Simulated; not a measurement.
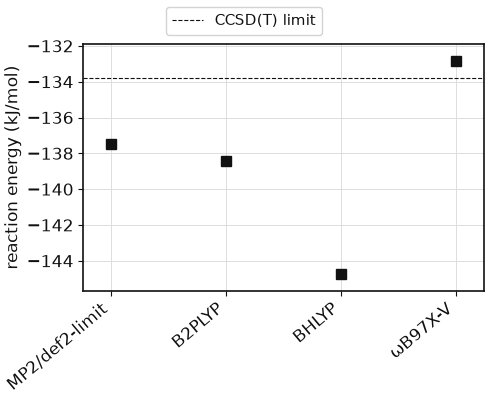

Electronic reaction energy of CH₂BF₃O (OC(F)B(F)F) + NH₃ (N) → BNH₂F₂ (NB(F)F) + CH₃FO (OCF) (SMILES in brackets) at several levels (functionals in def2-TZVPP unless a basis is named), isolated molecules at PBE0-D4 triple-zeta geometries, minima by their frequencies, no zero-point or thermal terms. The line is frozen-core CCSD(T) at the basis limit (MP2 extrapolated from triple and quadruple zeta, plus CCSD(T) less MP2 in a smaller set). B2PLYP holds a correlation term that converges slowly with the basis, so part of the distance to the limit is basis error. No dispersion term is added to B2PLYP and BHLYP.

What range do the values span, the line included?

From −144.7 kJ/mol (BHLYP) to −132.8 kJ/mol (ωB97X-V).

Give the values.

```csv
level,kJ/mol,less CCSD(T) limit
MP2/def2-limit,−137.5,−3.7
B2PLYP,−138.4,−4.6
BHLYP,−144.7,−10.9
ωB97X-V,−132.8,1.0
CCSD(T) limit,−133.8,0.0
```

Caveats: one conformer of each flexible molecule.
